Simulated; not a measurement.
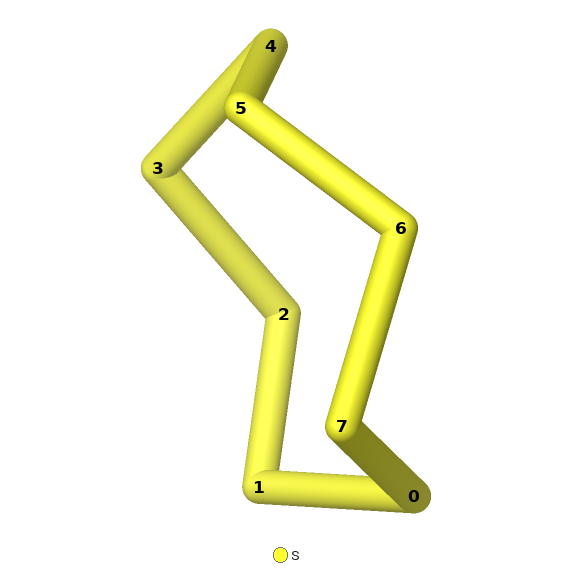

Starting geometry of the run. Atoms are numbered from 0, in the order of the input.

The calculation was set up as follows.

```yaml
crystal:
  periodic: [false, false, false]
  atoms:
    - {symbol: S, position_ang: [-0.217055, -1.458035, 1.882968]}
    - {symbol: S, position_ang: [1.269436, -1.946067, 0.567551]}
    - {symbol: S, position_ang: [2.369061, -0.263104, 0.197963]}
    - {symbol: S, position_ang: [1.723831, 0.543377, -1.565956]}
    - {symbol: S, position_ang: [0.426138, 2.062229, -1.133220]}
    - {symbol: S, position_ang: [-1.478259, 1.342601, -1.316404]}
    - {symbol: S, position_ang: [-2.160264, 0.866470, 0.550760]}
    - {symbol: S, position_ang: [-1.932867, -1.147459, 0.816338]}
basis:
  gaussian: {orbitals: "6-31G*"}
hamiltonian: {xc: {name: BLYP}}
md: {timestep: 1 fs, n_steps: 50, ensemble: nve, temperature: 300, initial_velocities: maxwell_boltzmann, seed: 40}
```

Command:

```sh
dft run in.yaml --threads 2 --pin off --events-out ev --progress --plain --max-ram 32768MiB --backend cpu
```

Result (its end):

```
mean field -86679.93920186 eV, -3185.4290118955 hartree, gradient 2.4e-5 eV, S^2 0.000000; 1 other end points of the search recorded, 0 dependent functions left out
the calculation of the forces begins
reference -86679.93965634 eV, -3185.4290285971 hartree; 64, 64 occupied and 88, 88 virtual orbitals, 1680 factors
md step    50: t =    50.00 fs  T =   490.7 K  F+E_penalty+E_count = -86679.93920186 eV  E_kin = 0.380605 eV  conserved = -86679.55859653 eV  (32 SCF iters)
Total energy: -86679.93965634 eV, -3185.4290285971 hartree
Atom 0 at    -0.320815    -1.669696     2.098102 Å, force     0.185463     0.280918    -1.067438 eV/Å
Atom 1 at     1.431183    -2.102142     0.771924 Å, force    -0.404687     0.784615    -0.073609 eV/Å
Atom 2 at     2.581021    -0.299798     0.081894 Å, force    -0.648875    -0.264815    -0.005025 eV/Å
Atom 3 at     1.852993     0.639405    -1.758941 Å, force    -0.302726     0.084469     0.863625 eV/Å
Atom 4 at     0.503818     2.283130    -1.227235 Å, force    -0.500505    -1.020172    -0.294806 eV/Å
Atom 5 at    -1.582423     1.488314    -1.423577 Å, force     0.551147     0.160858     1.046742 eV/Å
Atom 6 at    -2.358786     0.920602     0.588015 Å, force     0.523624    -0.628467    -0.809309 eV/Å
Atom 7 at    -2.106970    -1.259803     0.869817 Å, force     0.596560     0.602595     0.339819 eV/Å
Dipole moment:    -0.028298     0.044757    -0.024785 e Å
```

The run converged.

Timing: the calculation behind this (8 atoms in its input) needed 3.1 min on 2 threads of AMD EPYC 7R13. The host was shared, and the program was a development build.
